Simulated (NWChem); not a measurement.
C4H4F2: energy and gradient calculation

System: C4H4F2.
Method: HF/STO-3G, RHF (NWChem 7.3.0).

The geometry comes from this level: PBE0-D4/def2-TZVP.

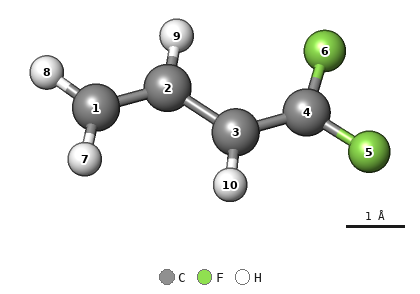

The structure as given in the input (ball-and-stick view, seen at a tilt; atoms are numbered from 1 in the order of the input). Bond lengths as drawn: C–C 1.33 to 1.44 Å, C–F 1.31 Å and C–H 1.08 to 1.09 Å.

Input
```python
from ase.io import read
from ase.calculators.nwchem import NWChem

system = read('c4h4f2.xyz')

calc = NWChem(
    label='c4h4f2',
    theory='scf',
    memory='2200 mb',
    basis='STO-3G',
    basispar='spherical bse',
    scf={'nopen': '0', 'rhf': None, 'thresh': '1e-08', 'maxiter': '80'},
)
system.calc = calc

forces = system.get_forces()
e = system.get_potential_energy()
print(f"E = {e:.6f} eV")
print("forces (eV/A):")
for s, f in zip(system.symbols, forces):
    print(f"{s:2s} {f[0]:10.5f} {f[1]:10.5f} {f[2]:10.5f}")
print("dipole (e A):", system.get_dipole_moment().round(4))
```

File c4h4f2.xyz
```
10
C4H4F2 hf
C      0.298500    -1.765300     0.576200
C      0.012400    -0.464300     0.588700
C      0.021500     0.373700    -0.588300
C     -0.263700     1.667600    -0.569000
F     -0.261900     2.448400    -1.623700
F     -0.588500     2.357300     0.500300
H      0.560800    -2.281000    -0.341500
H      0.278400    -2.352800     1.485100
H     -0.245900     0.016200     1.527700
H      0.271400    -0.050900    -1.552600
```

File c4h4f2.nwi
```
title "c4h4f2"

permanent_dir c4h4f2

scratch_dir c4h4f2

start c4h4f2

geometry units angstrom nocenter noautosym noautoz
  C  2.9849999999999999e-01 -1.7653000000000001e+00 5.7620000000000005e-01
  C  1.2400000000000000e-02 -4.6429999999999999e-01 5.8870000000000000e-01
  C  2.1499999999999998e-02 3.7369999999999998e-01 -5.8830000000000005e-01
  C  -2.6369999999999999e-01 1.6676000000000000e+00 -5.6899999999999995e-01
  F  -2.6190000000000002e-01 2.4483999999999999e+00 -1.6236999999999999e+00
  F  -5.8850000000000002e-01 2.3573000000000000e+00 5.0029999999999997e-01
  H  5.6079999999999997e-01 -2.2810000000000001e+00 -3.4150000000000003e-01
  H  2.7839999999999998e-01 -2.3527999999999998e+00 1.4851000000000001e+00
  H  -2.4590000000000001e-01 1.6199999999999999e-02 1.5277000000000001e+00
  H  2.7139999999999997e-01 -5.0900000000000001e-02 -1.5526000000000000e+00
end

memory 2200 mb

basis spherical bse noprint
   * library STO-3G
end

scf
  nopen 0
  rhf
  thresh 1e-08
  maxiter 80
end

task scf gradient
```

Machine: 1 thread of Intel Xeon @ 2.90GHz (Ice Lake), 16 GiB of memory available, shared host.

Launched with:
```bash
export ASE_NWCHEM_COMMAND="nwchem PREFIX.nwi > PREFIX.nwo"
python run.py
```

What the program printed
```
E = -9467.991700 eV
forces (eV/A):
C    -0.27716    1.25840    0.01208
C     0.30653   -2.25249    1.12779
C     0.07914    0.67533   -1.38320
C     0.42500   -2.02706    0.10099
F     0.06119    1.30514   -2.12013
F    -0.57670    1.08516    2.08599
H    -0.03713    0.02972    0.19021
H     0.02412   -0.02170   -0.11853
H     0.01219    0.01574   -0.09133
H    -0.01717   -0.06819    0.19612
dipole (e A): [ 0.0201 -0.0821 -0.0136]
```

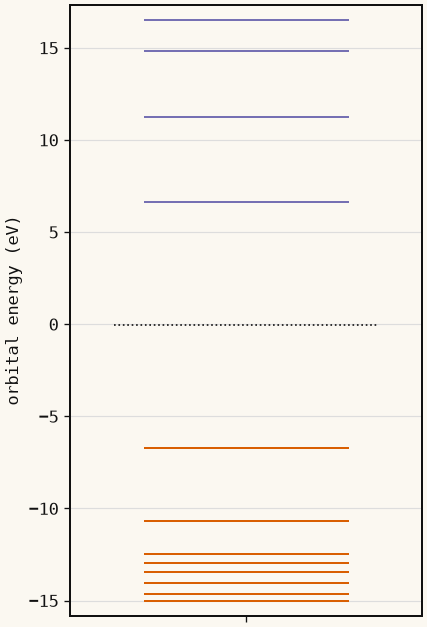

Orbital energies near the frontier; the dotted line parts filled from empty levels, and levels within 0.02 eV of each other stand side by side. Highest filled −6.74 eV, lowest empty 6.64 eV, 13.38 eV apart.

Summary

- outcome: converged
- total energy: −347.942280 hartree
- basis functions: 34
- largest force: 2.538 eV/Å
- HOMO: −6.74 eV
- LUMO: 6.64 eV
- dipole moment: 0.41 D
- wall time: 3.6 s
- peak memory: 0.099 GiB
